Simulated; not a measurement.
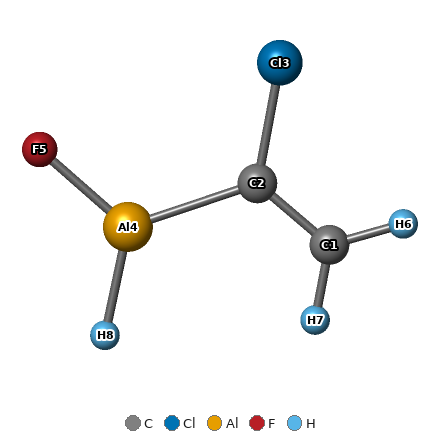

The system is C2H3AlClF, SMILES C=[C](Cl)[AlH][F]; the picture shows the reference structure. The first coordinate is: dihedral H6–C1–C2–Al4; the second: dihedral C1–C2–Al4–F5. Nothing is relaxed (all other coordinates rigid). Grid: 9 × 9 points; 73 points were computed and 8 follow by symmetry. Points are written as (first, second). Energies are in kcal/mol, from the lowest grid point. Energies and slopes of some neighbouring points disagree (a jump in structure or state, or too coarse a mesh). The dihedral twists a double bond; near 90° a spin-restricted reference is unreliable. The calculation used an electronic-structure code, RKS PBE-D4/def2-TZVP.

Its coordinates:

```yaml
atoms:
  - { symbol: C, position_ang: [-1.2541, -0.0706, 0.6570] }
  - { symbol: C, position_ang: [-0.0765, 0.4921, 0.3444] }
  - { symbol: Cl, position_ang: [0.3590, 2.0418, 1.0426] }
  - { symbol: Al, position_ang: [1.1561, -0.3954, -0.8779] }
  - { symbol: F, position_ang: [2.6116, 0.3188, -1.2487] }
  - { symbol: H, position_ang: [-1.9786, 0.3866, 1.3367] }
  - { symbol: H, position_ang: [-1.5211, -1.0368, 0.2191] }
  - { symbol: H, position_ang: [0.7958, -1.7935, -1.5289] }
```

Range: dihedral H6–C1–C2–Al4 from −180 to 140°; dihedral C1–C2–Al4–F5 from −180 to 140°.

Predict the map.

Answer. The lowest grid point is at (−180°, −180°). Some other grid points that lie below all their computed neighbours, which need not make them true minima: (−180°, −20°) (0.46 kcal/mol higher); (−20°, 20°) (4.3 kcal/mol higher); (−20°, −180°) (4.4 kcal/mol higher). The highest grid point, (−100°, 60°), lies 66 kcal/mol above the lowest.

```tsv
dihedral C1–C2–Al4–F5 ↓, dihedral H6–C1–C2–Al4 →	−180	−140	−100	−60	−20	20	60	100	140
140	1	16	60	38	6	5	35	65	18
100	3	18	63	38	7	7	37	63	19
60	2	19	66	35	6	7	40	60	16
20	0	17	64	35	4	5	38	60	15
−20	0	15	60	38	5	4	35	64	17
−60	2	16	60	40	7	6	35	66	19
−100	3	19	63	37	7	7	38	63	18
−140	1	18	65	35	5	6	38	60	16
−180	0	16	62	36	4	4	36	62	16
```

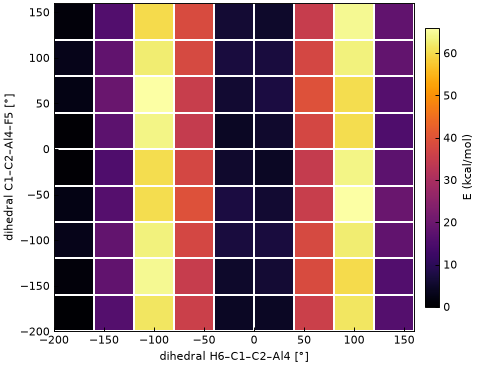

The picture shows one coloured cell a grid point.

The whole map (73 points run) took 10 min on 1 thread of Intel(R) Xeon(R) Platinum 8175M CPU @ 2.50GHz (Skylake/Cascade Lake), on a shared host.
